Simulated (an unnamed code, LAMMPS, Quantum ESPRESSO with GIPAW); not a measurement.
# Si11B4O28: from melt to NMR spectrum, part 3 of 3

LAMMPS, the unnamed code and Quantum ESPRESSO with GIPAW; PBE.

So far. Step 3 (Field gradients): The largest coupling is 7.3 MHz, on O24 (bridging Si-O-Si).

**5. GIPAW: job nmr**

Level of this step: DFT, PBE, plane-wave PAW (pslibrary 1.0.0 recipes), scalar-relativistic, GIPAW shieldings (Quantum ESPRESSO with GIPAW).

Linear response to a magnetic field of long wavelength gives the induced current, and from it the shielding tensor of every atom at once.

File nmr.in:

```
&inputgipaw
  job = 'nmr'
  prefix = 'x'
  tmp_dir = './tmp/'
  restart_mode = 'from_scratch'
  verbosity = 'low'
  q_gipaw = 0.01
  spline_ps = .true.
  conv_threshold = 1.0d-12
  use_nmr_macroscopic_shape = .false.
  pawproj(1) = .true.
  pawproj(2) = .true.
  pawproj(3) = .true.
/
```

Launch:

```console
$ mpirun -np 6 gipaw.x -in nmr.in > nmr.out
```

Log:

```text
[banner, memory and clock lines left out]
[a note of our patched build left out]

     Parallelizing q-star over 1 images

     IMPORTANT: XC functional enforced from input :
     Exchange-correlation= PBE
                           (   1   4   3   4   0   0   0)
     Any further DFT definition will be discarded
     Please, verify this is what you really want

     Check: negative core charge=   -0.000003

     negative rho (up, down):  3.094E-04 0.000E+00
[...]
alpha_pv=     38.9507 eV

     spline_ps is .false., expect some extrapolation errors

     q-space interpolation up to    60.00 Rydberg

     GIPAW job: nmr
     NMR macroscopic correction: no
[...]
Computing the magnetic susceptibility     isolve=0    ethr=  0.1000E-11
     Starting from scratch
     k-point #    1 of     1      pool #  1

     End of magnetic susceptibility calculation

     f-sum rule (1st term):
          -210.7141          0.0479          0.0965
             0.0445       -210.7347          0.0458
             0.0976          0.0445       -210.7122

     f-sum rule (2nd term):
            -4.7850          0.0161         -0.0015
             0.0161         -4.7705         -0.0027
            -0.0017         -0.0026         -4.7611

     f-sum rule (should be  -215.4910):
          -215.4991          0.0640          0.0950
             0.0606       -215.5051          0.0432
             0.0959          0.0419       -215.4733

[... susceptibilities left out ...]
     Contributions to the NMR chemical shifts: -------------------------------

     Macroscopic shape contribution in ppm:                    0.00
             0.0000          0.0000          0.0000
             0.0000          0.0000          0.0000
             0.0000          0.0000          0.0000

     Core contribution in ppm:

     Atom  1  Si  pos: (  0.743644  0.075365  0.665459)  core sigma:         837.79
     Atom  2  Si  pos: (  0.564800  0.045101  0.036765)  core sigma:         837.79
     Atom  3  Si  pos: (  0.730664  0.793489  0.865019)  core sigma:         837.79
     Atom  4  Si  pos: (  0.045980  0.223718  0.881397)  core sigma:         837.79
     Atom  5  Si  pos: (  0.055264  0.610171  0.910704)  core sigma:         837.79
[...]
Atom 11  Si  pos: (  0.533906  0.531659  0.692280)  core sigma:         837.79
     Atom 12  B   pos: (  0.058351  0.175324  0.123791)  core sigma:         165.26
     Atom 13  B   pos: (  0.271215  0.219459  0.327561)  core sigma:         165.26
     Atom 14  B   pos: (  0.780709  0.480323  0.477703)  core sigma:         165.26
     Atom 15  B   pos: (  0.158873  0.943939  0.367141)  core sigma:         165.26
     Atom 16  O   pos: (  0.079085  0.875207  0.495129)  core sigma:         271.07
     Atom 17  O   pos: (  0.452249  0.148986  1.007687)  core sigma:         271.07
     Atom 18  O   pos: (  0.098092  0.660482  0.725421)  core sigma:         271.07
     Atom 19  O   pos: (  0.436678  0.611982  0.539291)  core sigma:         271.07
     Atom 20  O   pos: (  0.192776  0.677603  1.033467)  core sigma:         271.07
[...]
Atom 43  O   pos: (  0.687197  0.437372  0.608825)  core sigma:         271.07

     Bare contribution in ppm:

     Atom  1  Si  pos: (  0.743644  0.075365  0.665459)  bare sigma:         -25.31
[...]
Atom  2  Si  pos: (  0.564800  0.045101  0.036765)  bare sigma:         -25.45
[...]
Atom  3  Si  pos: (  0.730664  0.793489  0.865019)  bare sigma:         -25.87
[...]
Atom  4  Si  pos: (  0.045980  0.223718  0.881397)  bare sigma:         -25.35
[...]
Atom  5  Si  pos: (  0.055264  0.610171  0.910704)  bare sigma:         -25.21
[...]
Atom 11  Si  pos: (  0.533906  0.531659  0.692280)  bare sigma:         -25.93
[...]
Atom 19  O   pos: (  0.436678  0.611982  0.539291)  Total sigma:         200.66
[...]
O      19    anisotropy:     70.70    eta:    0.2289
[...]
Atom 20  O   pos: (  0.192776  0.677603  1.033467)  Total sigma:         228.34
[...]
O      20    anisotropy:     92.44    eta:    0.1037
[...]
Atom 21  O   pos: (  0.430938  0.399801  0.795592)  Total sigma:         206.59
[...]
O      21    anisotropy:     71.77    eta:    0.1801
[...]
Atom 22  O   pos: (  0.889472  0.190449  0.735840)  Total sigma:         210.40
[...]
O      22    anisotropy:     74.60    eta:    0.2631
[...]
Atom 23  O   pos: (  0.760528  0.076141  0.469583)  Total sigma:         216.00
[...]
O      23    anisotropy:     79.06    eta:    0.1247
[...]
Atom 24  O   pos: (  0.553623  0.117592  0.711570)  Total sigma:         201.07
[...]
O      24    anisotropy:     89.18    eta:    0.1317
[...]
Atom 25  O   pos: (  0.798906  0.377211  0.349332)  Total sigma:         177.38
[...]
O      25    anisotropy:   -112.23    eta:    0.5006
[...]
Atom 26  O   pos: (  0.144426  0.563061  0.422762)  Total sigma:         195.08
[...]
O      26    anisotropy:     67.35    eta:    0.2835
[...]
Atom 27  O   pos: (  0.005271  0.124985  1.049021)  Total sigma:         179.75
[...]
O      27    anisotropy:   -108.71    eta:    0.5111
[...]
Atom 28  O   pos: (  0.218417  0.166965  0.797732)  Total sigma:         200.42
[...]
O      28    anisotropy:     68.30    eta:    0.4498
[...]
Atom 29  O   pos: (  0.880723  0.684737  0.930603)  Total sigma:         210.55
[...]
O      29    anisotropy:     84.24    eta:    0.1142
[...]
Atom 30  O   pos: (  0.942559  0.130809  0.208425)  Total sigma:         184.20
[...]
O      30    anisotropy:   -105.89    eta:    0.6808
[...]
Atom 31  O   pos: (  0.435746  0.908397  0.067406)  Total sigma:         219.48
[...]
O      31    anisotropy:     94.51    eta:    0.0585
[...]
Atom 32  O   pos: (  0.243453  0.087227  0.423817)  Total sigma:         146.43
[...]
O      32    anisotropy:    140.28    eta:    0.5754
[...]
Atom 33  O   pos: (  0.162859  0.864574  0.220604)  Total sigma:         171.93
[...]
O      33    anisotropy:   -106.50    eta:    0.9036
[...]
Atom 34  O   pos: (  0.369222  0.341249  0.385180)  Total sigma:         179.57
[...]
O      34    anisotropy:    -95.49    eta:    0.8052
[...]
Atom 35  O   pos: (  0.626658  0.149064  0.191419)  Total sigma:         212.69
[...]
O      35    anisotropy:     74.20    eta:    0.1032
[...]
Atom 36  O   pos: (  0.580840  0.673406  0.819715)  Total sigma:         211.97
[...]
O      36    anisotropy:     81.05    eta:    0.0438
[...]
Atom 37  O   pos: (  0.679415  0.921102  1.005133)  Total sigma:         208.97
[...]
O      37    anisotropy:     78.83    eta:    0.0363
[...]
Atom 38  O   pos: (  0.382759  0.628820  0.218568)  Total sigma:         204.54
[...]
O      38    anisotropy:     74.66    eta:    0.1417
[...]
Atom 39  O   pos: (  0.050270  0.414956  0.927016)  Total sigma:         212.81
[...]
O      39    anisotropy:     91.82    eta:    0.1127
[...]
Atom 40  O   pos: (  0.203631  0.237411  0.176373)  Total sigma:         135.63
[...]
O      40    anisotropy:    124.91    eta:    0.5290
[...]
Atom 41  O   pos: (  0.779037  0.894478  0.702654)  Total sigma:         195.18
[...]
O      41    anisotropy:     60.71    eta:    0.4417
[...]
Atom 42  O   pos: (  0.854268  0.629694  0.478935)  Total sigma:         176.44
[...]
O      42    anisotropy:   -101.78    eta:    0.7231
[...]
Atom 43  O   pos: (  0.687197  0.437372  0.608825)  Total sigma:         158.72
[...]
O      43    anisotropy:   -111.07    eta:    0.8102
[...]
```

Hardware: 6 MPI ranks of Intel Xeon at 2.30GHz, shared host.

This build of gipaw.x prints that it isn't audited and that its numbers are no references by themselves.

The f-sum rule, a check on cutoff and mesh, is missed by at most 0.018 electrons on its diagonal, or 4.1e-4 an atom. Its off-diagonal terms don't vanish on a single k-point.

**6. Sites, surroundings and shifts**

A spectrum shows classes of sites and no single atoms, so each atom is labelled by its neighbours.

Reference lines, from the same functional and files: 29Si: δ = (307.6 − σ) / 1.246, zero at TMS, fitted to 11 measured sites in Al2Si2O5(OH)4, Al2SiO5, BaSiO3, Li2Si2O5, LiAlSi2O6, Mg3Si4O10(OH)2, Na2Si2O5, SiO2 and SrLi2SiO4 and others, with a scatter of 1.4 ppm (standard error over the points kept); 11B: δ = (94.1 − σ) / 0.982, zero at BF3·OEt2, fitted to 4 measured sites in BN, Ca(BH4)2, CaB2Si2O8 and Na2Al2B2O7, with a scatter of 0.19 ppm (standard error over the points kept); 17O: δ = (263.5 − σ) / 1.182, zero at liquid water, fitted to 7 measured sites in Al2O3, Li2SO4·H2O, MgO, Na2Si2O5 and SiO2, with a scatter of 5.0 ppm (standard error over the points kept). Those crystals were relaxed in atoms and cell by the unnamed code on the PAW set used for this model (soft_1). The σ that goes into the lines is σ_iso plus the shape term of a spherical sample, 6.9 ppm here. The silicon line rests on four-coordinate oxides alone. NaBH4 (an ordered model of a disordered phase, 8 ppm off the line) was left out of the boron fit. Of the shifts, some of 29Si (fitted from -108.5 to -68 ppm) lie beyond the fitted range, where the error can exceed the scatter.

The shieldings hold no macroscopic shape term. Neighbours count within bond cut-offs, each next neighbour once, also across a shared edge; Qn counts bridges to any network cation, and angles are those at anions between two network cations; modifiers count anions within a fixed reach (Li 2.6, Na and Ca 3.0, Sr 3.2, Ba 3.4, K 3.45 Å to O), and bonds to H stay out of an anion's mean; (×n) marks like atoms. Qn is a tetrahedron with n bridging anions; a number in brackets is a coordination number. C_Q is for 11B and 17O.

| atom | surroundings | further | mean bond (Å) | bridge angle (°) | σ_iso (ppm) | span (ppm) | δ_iso (ppm) | C_Q (MHz) | η_Q |
| --- | --- | --- | --- | --- | --- | --- | --- | --- | --- |
| Si1 | Q4 | next 4 Si | 1.639 | 146 | 435.8 | 21.1 | -108.4 | - | - |
| Si2 | Q4 | next 4 Si | 1.621 | 153 | 441.2 | 14.4 | -112.7 | - | - |
| Si3 | Q4 | next 4 Si | 1.627 | 141 | 430.3 | 16.5 | -104.0 | - | - |
| Si4 | Q4 | next 1 B, 3 Si | 1.638 | 147 | 438.0 | 30.3 | -110.2 | - | - |
| Si5 | Q4 | next 4 Si | 1.625 | 154 | 444.3 | 13.9 | -115.3 | - | - |
| Si6 | Q4 | next 2 B, 2 Si | 1.630 | 137 | 428.5 | 22.2 | -102.6 | - | - |
| Si7 | Q4 | next 4 Si | 1.641 | 144 | 435.0 | 16.6 | -107.8 | - | - |
| Si8 | Q4 | next 1 B, 3 Si | 1.633 | 133 | 420.7 | 26.6 | -96.3 | - | - |
| Si9 | Q4 | next 2 B, 2 Si | 1.627 | 144 | 438.1 | 19.7 | -110.2 | - | - |
| Si10 | Q4 | next 1 B, 3 Si | 1.626 | 151 | 441.9 | 29.8 | -113.4 | - | - |
| Si11 | Q4 | next 1 B, 3 Si | 1.632 | 136 | 427.1 | 35.5 | -101.4 | - | - |
| B12 | B[3] | next 1 B, 2 Si | 1.373 | 137 | 75.3 | 10.5 | 12.2 | 2.52 | 0.11 |
| B13 | B[3] | next 2 B, 1 Si | 1.375 | 129 | 72.2 | 4.5 | 15.3 | 2.49 | 0.10 |
| B14 | B[3] | next 3 Si | 1.375 | 134 | 74.1 | 9.0 | 13.3 | 2.60 | 0.03 |
| B15 | B[3] | next 1 B, 2 Si | 1.377 | 133 | 73.7 | 9.1 | 13.8 | 2.58 | 0.15 |
| O16 | bridging B-O-Si | - | 1.503 | 131 | 169.4 | - | 73.8 | -6.02 | 0.51 |
| O17 | bridging Si-O-Si | - | 1.624 | 147 | 199.0 | - | 48.8 | -6.28 | 0.18 |
| O18 | bridging Si-O-Si | - | 1.627 | 150 | 208.0 | - | 41.1 | -6.43 | 0.18 |
| O19 | bridging Si-O-Si | - | 1.637 | 134 | 200.7 | - | 47.4 | -5.78 | 0.32 |
| O20 | bridging Si-O-Si | - | 1.620 | 159 | 228.3 | - | 23.9 | -6.83 | 0.10 |
| O21 | bridging Si-O-Si | - | 1.630 | 141 | 206.6 | - | 42.3 | -6.16 | 0.11 |
| O22 | bridging Si-O-Si | - | 1.637 | 151 | 210.4 | - | 39.1 | -6.97 | 0.02 |
| O23 | bridging Si-O-Si | - | 1.623 | 147 | 216.0 | - | 34.4 | -6.44 | 0.25 |
| O24 | bridging Si-O-Si | - | 1.651 | 153 | 201.1 | - | 47.0 | -7.30 | 0.24 |
| O25 | bridging B-O-Si | - | 1.505 | 139 | 177.4 | - | 67.1 | -6.32 | 0.48 |
| O26 | bridging Si-O-Si | - | 1.628 | 134 | 195.1 | - | 52.1 | -5.40 | 0.38 |
| O27 | bridging B-O-Si | - | 1.505 | 137 | 179.7 | - | 65.1 | -6.41 | 0.56 |
| O28 | bridging Si-O-Si | - | 1.654 | 137 | 200.4 | - | 47.6 | -7.02 | 0.26 |
| O29 | bridging Si-O-Si | - | 1.627 | 145 | 210.5 | - | 39.0 | -6.25 | 0.18 |
| O30 | bridging B-O-Si | - | 1.501 | 148 | 184.2 | - | 61.3 | -6.91 | 0.64 |
| O31 | bridging Si-O-Si | - | 1.612 | 174 | 219.5 | - | 31.4 | -6.79 | 0.06 |
| O32 | bridging B-O-B | - | 1.377 | 132 | 146.4 | - | 93.3 | -6.24 | 0.50 |
| O33 | bridging B-O-Si | - | 1.505 | 136 | 171.9 | - | 71.7 | -6.31 | 0.76 |
| O34 | bridging B-O-Si | - | 1.506 | 129 | 179.6 | - | 65.2 | -6.03 | 0.56 |
| O35 | bridging Si-O-Si | - | 1.621 | 144 | 212.7 | - | 37.2 | -6.19 | 0.20 |
| O36 | bridging Si-O-Si | - | 1.627 | 140 | 212.0 | - | 37.8 | -6.03 | 0.33 |
| O37 | bridging Si-O-Si | - | 1.624 | 147 | 209.0 | - | 40.3 | -6.30 | 0.20 |
| O38 | bridging Si-O-Si | - | 1.640 | 135 | 204.5 | - | 44.1 | -6.15 | 0.21 |
| O39 | bridging Si-O-Si | - | 1.623 | 162 | 212.8 | - | 37.1 | -6.75 | 0.09 |
| O40 | bridging B-O-B | - | 1.377 | 127 | 135.6 | - | 102.4 | -5.80 | 0.25 |
| O41 | bridging Si-O-Si | - | 1.632 | 134 | 195.2 | - | 52.0 | -5.89 | 0.38 |
| O42 | bridging B-O-Si | - | 1.502 | 131 | 176.4 | - | 67.8 | -6.35 | 0.89 |
| O43 | bridging B-O-Si | - | 1.509 | 130 | 158.7 | - | 82.8 | -6.03 | 0.61 |

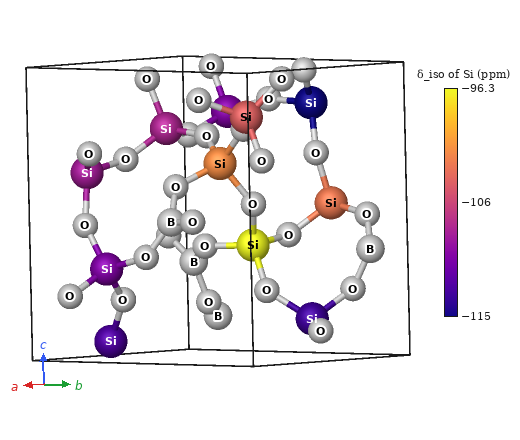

The Si atoms coloured by δ_iso.

Gathered by surroundings (P_Q = |C_Q| (1 + η²/3)^½):

| nucleus | surroundings | atoms | scale | mean (ppm) | range (ppm) | mean P_Q (MHz) |
| --- | --- | --- | --- | --- | --- | --- |
| 29Si | Q4 | 11 | δ_iso | -107.5 | -115.3 to -96.3 | - |
| 11B | B[3] | 4 | δ_iso | 13.7 | 12.2 to 15.3 | 2.55 |
| 17O | bridging B-O-B | 2 | δ_iso | 97.8 | 93.3 to 102.4 | 6.18 |
| 17O | bridging B-O-Si | 8 | δ_iso | 69.3 | 61.3 to 82.8 | 6.71 |
| 17O | bridging Si-O-Si | 18 | δ_iso | 41.2 | 23.9 to 52.1 | 6.44 |

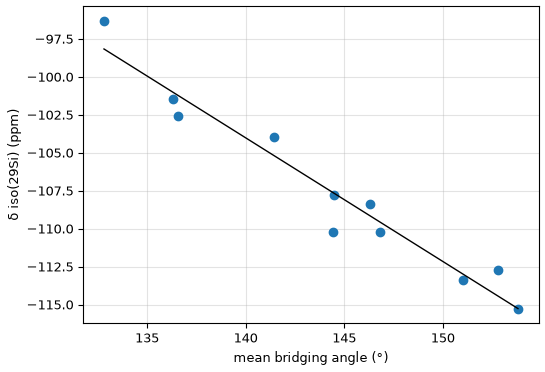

δ_iso of the Q4 sites against their mean bridging angle, with a straight-line fit.

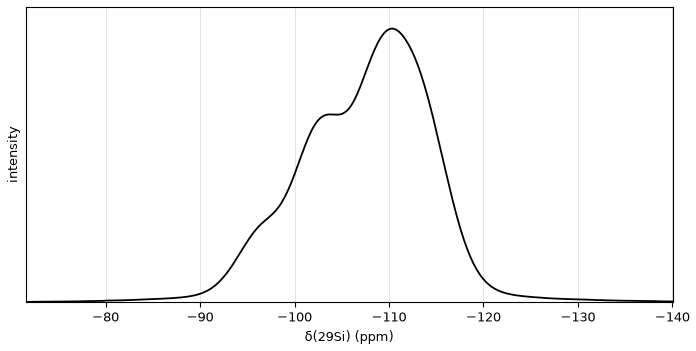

Simulated spectrum: 29Si MAS at 30 kHz, 9.4 T (79.6 MHz), lines broadened by 6 ppm; rigid lattice, with dipolar and J couplings left out. Well-separated maxima, weaker and overlapping ones left out (ppm: height): -110.3: 1.00.

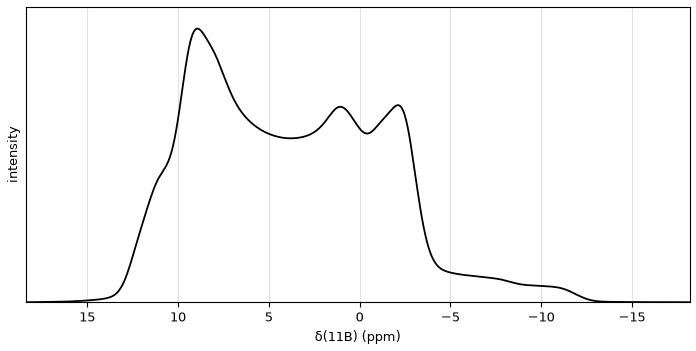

Simulated spectrum: 11B fast MAS, 9.4 T (128.4 MHz), central transition to second order, lines broadened by 1.2 ppm; rigid lattice, with dipolar and J couplings and satellite transitions left out. Well-separated maxima, weaker and overlapping ones left out (ppm: height): 9.0: 1.00, 1.0: 0.71, -2.1: 0.72.

**7. Result**

One setting is changed on the same model to see how far the values hang on it.

Mean and r.m.s. change of σ_iso (ppm) by element against the run above.

| run | Si mean | Si r.m.s. | B mean | B r.m.s. | O mean | O r.m.s. |
| --- | --- | --- | --- | --- | --- | --- |
| PBEsol | -4.0 | 4.0 | +0.0 | 0.0 | -5.0 | 5.0 |

**8. Results**

| Quantity | Value |
| --- | --- |
| non-bridging anions per network cation | 0.00 |
| share of four-coordinate boron | 0 of 4 |
| 29Si in Q4 | 11 atoms, mean δ_iso -107.5 ppm |
| 11B, B with 3 neighbours | 4 atoms, mean δ_iso 13.7 ppm, mean P_Q 2.55 MHz |
| 17O, bridging B-O-B | 2 atoms, mean δ_iso 97.8 ppm, mean P_Q 6.18 MHz |
| 17O, bridging B-O-Si | 8 atoms, mean δ_iso 69.3 ppm, mean P_Q 6.71 MHz |
| 17O, bridging Si-O-Si | 18 atoms, mean δ_iso 41.2 ppm, mean P_Q 6.44 MHz |

What this shows: The 43 atoms fall into 5 classes of surroundings; 29Si covers δ_iso -115.3 to -96.3 ppm over Q4. Over the 11 sites of class Q4, δ_iso falls with the mean bridging angle, by 0.81 ppm for each degree (correlation -0.97). The cell shrank by 2.5 % in volume. With PBEsol the shieldings of O move most, by 5.0 ppm r.m.s. A cell this small, quenched at 100 K/ps, samples local units but gives no reliable shares of them. Strain and the lack of motion tend to raise the couplings of tetrahedral and modifier sites above measured ones. In tests on four oxide crystals this set-up gave field gradients 4 to 9 % above those of a second PAW code at oxygen, and 6 % below at Al in corundum. The response used a single k-point, (¼, ¼, ¼). In tests on three oxide cells of about 25 atoms that left errors of 1 to 3.5 ppm on Si and Al, under 1 ppm on B, Li and H and 5 to 12 ppm on O (r.m.s., against a shifted 2×2×2 mesh); other nuclei were not tested. Spans missed by up to 10 ppm on Si and Al and by tens of ppm on O, so none are given for anions.

[Banner, clock, file and message-heading lines were taken out of the pw.x and gipaw.x logs.]

[Logs are printed without paths, hosts, clocks, repeated set-up lines and the standing remarks that a program may print on its own settings, such as how far it seeks lower states.]

[Hosts, paths, dates, database ids (printed as entryN), source tags and the programs' standing remarks are cut or masked in the printed files.]

[Where a shifted k mesh is named, it is that of the shielding runs; field gradients and relaxations by the unnamed code can have run on the unshifted mesh.]

[This study's Quantum ESPRESSO runs used a patched development version (8.0dev).]
